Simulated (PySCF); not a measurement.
## C₅H₈N₂O (charge +4): NMR shielding calculation

The run: NMR shielding calculation of C₅H₈N₂O, charge +4. Method and program: GIAO PW91/pcSseg-1 NMR shielding, non-relativistic, gas phase (PySCF 2.14.0).

The run did not end well. The geometry comes from this level: GFN2-xTB.

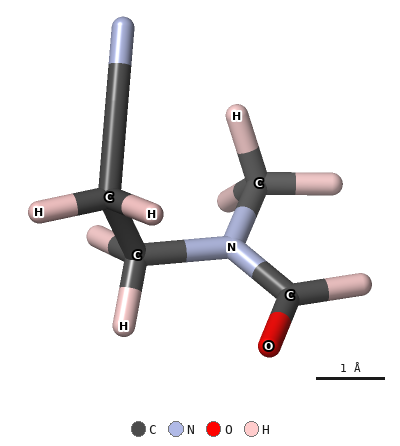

Figure 1. The input geometry (stick view, seen at a tilt). Bond lengths as drawn: C–C 1.44 to 1.54 Å, C–H 1.09 to 1.10 Å, C–N 1.14 to 1.45 Å and C–O 1.21 Å.

Input
```
{"job": {"kind": "nmr", "xc": "PW91", "basis": "pcSseg-1", "pop": true, "scf": {"max_cycle": 76}}, "charge": 4, "multiplicity": 1}
C     -1.246982    -0.611965     1.064434
N     -0.817721     0.036614    -0.148283
C     -1.367790     1.171263    -0.615598
O     -0.986150     1.765490    -1.596286
C      0.315411    -0.516189    -0.858811
C      1.635431     0.185524    -0.487318
C      2.004607    -0.057594     0.881383
N      2.282710    -0.266785     1.970805
H     -1.555009    -1.639445     0.854750
H     -0.437060    -0.632213     1.797038
H     -2.091095    -0.071013     1.487595
H     -2.224697     1.508514    -0.006389
H      0.378738    -1.585872    -0.648162
H      0.143341    -0.360409    -1.928084
H      1.521563     1.261662    -0.643942
H      2.437104    -0.178639    -1.134543
```

The first line tells a small driver script what to run in PySCF; the rest is the geometry in Å.

Hardware: 1 CPU thread, shared host.

Command:
```bash
OMP_NUM_THREADS=1 python <driver script> task.json out
```

The program's output
```
final grid: 132208 points
cycle   1  E = -376.3661056715  dE =  4.390e+00  |g| = 1.471e+00  |ddm| = 3.600e+00
cycle   2  E = -363.4505531883  dE =  1.292e+01  |g| = 5.901e+00  |ddm| = 4.957e+00
cycle   3  E = -374.4947597212  dE = -1.104e+01  |g| = 2.450e+00  |ddm| = 3.734e+00
cycle   4  E = -374.9937765736  dE = -4.990e-01  |g| = 2.292e+00  |ddm| = 2.447e+00
cycle   5  E = -376.7177132828  dE = -1.724e+00  |g| = 1.279e+00  |ddm| = 2.077e+00
cycle   6  E = -374.6136909949  dE =  2.104e+00  |g| = 2.068e+00  |ddm| = 2.257e+00
cycle   7  E = -376.9833546402  dE = -2.370e+00  |g| = 7.648e-01  |ddm| = 2.089e+00
cycle   8  E = -376.3851867124  dE =  5.982e-01  |g| = 1.382e+00  |ddm| = 1.845e+00
cycle   9  E = -376.7162097823  dE = -3.310e-01  |g| = 1.049e+00  |ddm| = 1.934e+00
cycle  10  E = -376.7686724767  dE = -5.246e-02  |g| = 1.046e+00  |ddm| = 1.459e+00
[... 56 cycles left out ...]
cycle  67  E = -376.7087690824  dE =  1.139e-01  |g| = 1.059e+00  |ddm| = 2.405e-01
cycle  68  E = -377.0890221453  dE = -3.803e-01  |g| = 4.824e-01  |ddm| = 1.250e+00
cycle  69  E = -377.0878367339  dE =  1.185e-03  |g| = 4.924e-01  |ddm| = 1.121e+00
cycle  70  E = -376.7504696446  dE =  3.374e-01  |g| = 1.060e+00  |ddm| = 1.464e+00
cycle  71  E = -377.0989677949  dE = -3.485e-01  |g| = 4.478e-01  |ddm| = 7.840e-01
cycle  72  E = -376.7204564039  dE =  3.785e-01  |g| = 1.088e+00  |ddm| = 1.747e+00
cycle  73  E = -377.1632308977  dE = -4.428e-01  |g| = 1.093e-01  |ddm| = 1.278e+00
cycle  74  E = -376.8445472264  dE =  3.187e-01  |g| = 9.443e-01  |ddm| = 1.535e+00
cycle  75  E = -376.5704171916  dE =  2.741e-01  |g| = 1.168e+00  |ddm| = 4.812e-01
cycle  76  E = -376.5548764050  dE =  1.554e-02  |g| = 1.165e+00  |ddm| = 3.541e-01
SCF not converged, last energy = -376.5548764050
```

What the run reported

```tsv
quantity	value
outcome	not converged
total energy	−376.554876 hartree
HOMO	−30.54 eV
LUMO	−30.43 eV
wall time	3.6 min
peak memory	0.49 GiB
```

Some settings of this run were drawn to be unusual or wrong. The run did not converge. At least one of its steps failed, so the values that rest on that step are not results.

Hardware used: one thread of Arm Neoverse N1. The machine was shared with other jobs.
